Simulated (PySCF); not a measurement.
C4H13NSi3

| atom | x (Å) | y (Å) | z (Å) |
| --- | --- | --- | --- |
| C | -1.9007 | 0.6755 | 1.3058 |
| Si | -0.5850 | -0.0320 | 0.1138 |
| Si | -1.3206 | -1.8848 | -1.0805 |
| C | 1.0322 | -0.3318 | 1.0875 |
| Si | 2.5691 | -0.7806 | 0.0591 |
| C | -0.2126 | 1.4107 | -1.1316 |
| C | 0.3102 | 2.5352 | -0.4315 |
| N | 0.7242 | 3.4135 | 0.1765 |
| H | -1.5542 | 1.5962 | 1.7689 |
| H | -2.8294 | 0.9009 | 0.7880 |
| H | -2.1342 | -0.0255 | 2.1019 |
| H | -2.7755 | -2.0497 | -1.0071 |
| H | -0.7372 | -3.1282 | -0.5731 |
| H | -0.9899 | -1.8125 | -2.5080 |
| H | 0.8588 | -1.1263 | 1.8146 |
| H | 1.2628 | 0.5626 | 1.6691 |
| H | 3.6754 | -1.1311 | 0.9526 |
| H | 2.9609 | 0.3516 | -0.7819 |
| H | 2.2457 | -1.9270 | -0.7994 |
| H | 0.5151 | 1.0882 | -1.8762 |
| H | -1.1240 | 1.7120 | -1.6491 |

Geometry: GFN2-xTB.

Level of theory: PBE0/pcSseg-1, SCF density, gas phase, non-relativistic in PySCF.

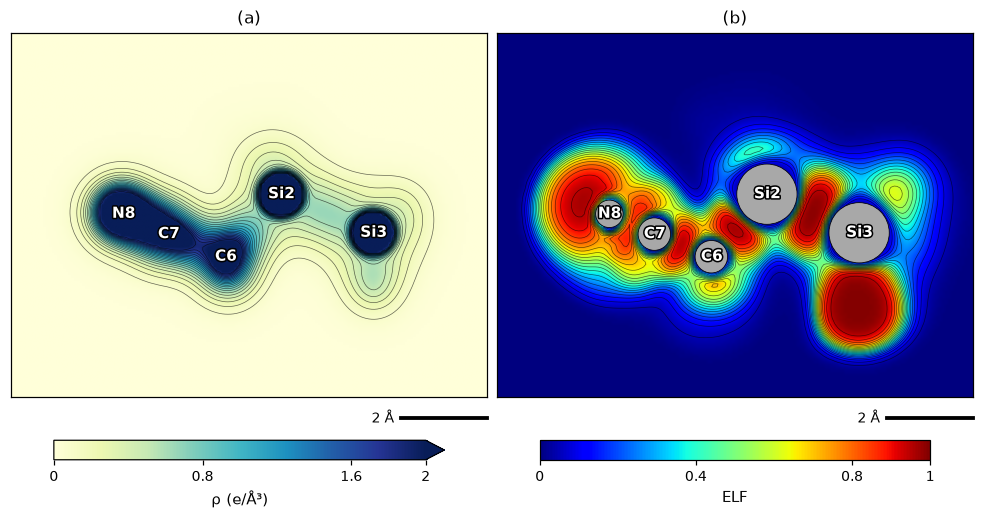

Figure 1. (a) electron density; (b) ELF on the plane of atoms Si2, C6 and C7. Grey discs cover the atomic cores in the ELF map.

**Describe what can be read from this map.**

- Atoms in the plane: Si, C and N.
- C–N (1.15 Å): the density is about 3.6 e/Å³ at the midpoint; the ELF peaks at about 0.85 between the atoms (a short, multiple covalent bond).
- C–C (1.42 Å): ρ at the midpoint is about 1.9 e/Å³; the ELF peaks at about 0.95 between the atoms, as expected for a covalent bond.
- Si–Si (2.32 Å): the density is about 0.67 e/Å³ at the midpoint; the ELF peaks at about 1 between the atoms; a covalent bond.
- The ELF also peaks beside N8, away from the bonds: lone-pair regions.

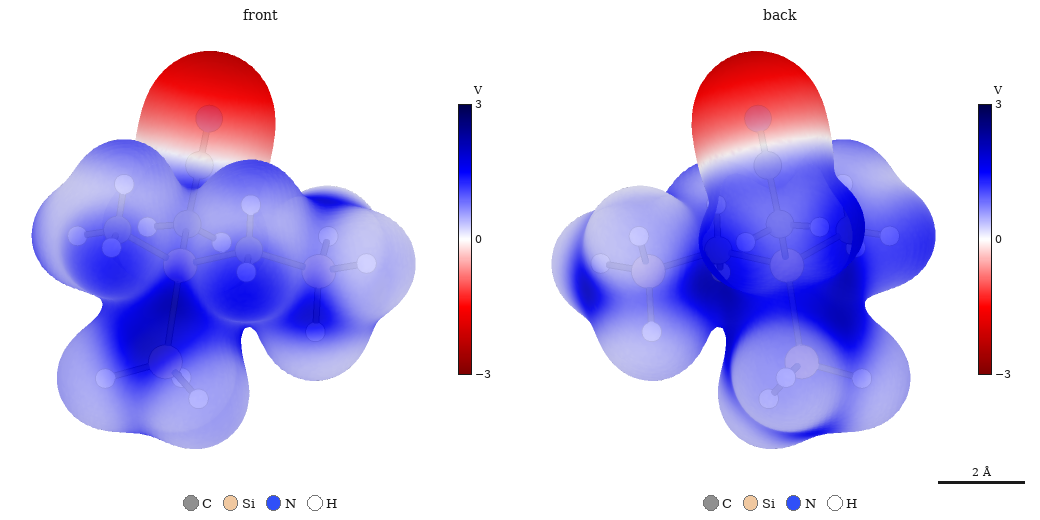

Figure 2. The molecular electrostatic potential painted on the density surface at 0.004 e/bohr³, seen from the front and from behind; red is negative and blue positive.

**Describe the electrostatic potential map.**

The most negative region (about −2.2 V) lies over N8, the most positive (about +2.1 V) over Si2, Si3 and Si5. N8 is a likely acceptor of a hydrogen bond.

**How polar is the molecule by this calculation?**

Its dipole moment is 3.47 D.

The PBE0/pcSseg-1 NMR shielding run behind this (21 atoms in its input) needed 1.8 min of wall time on one thread of Arm Neoverse N1, with a peak memory of 1.1 GiB. The host was shared with other jobs.
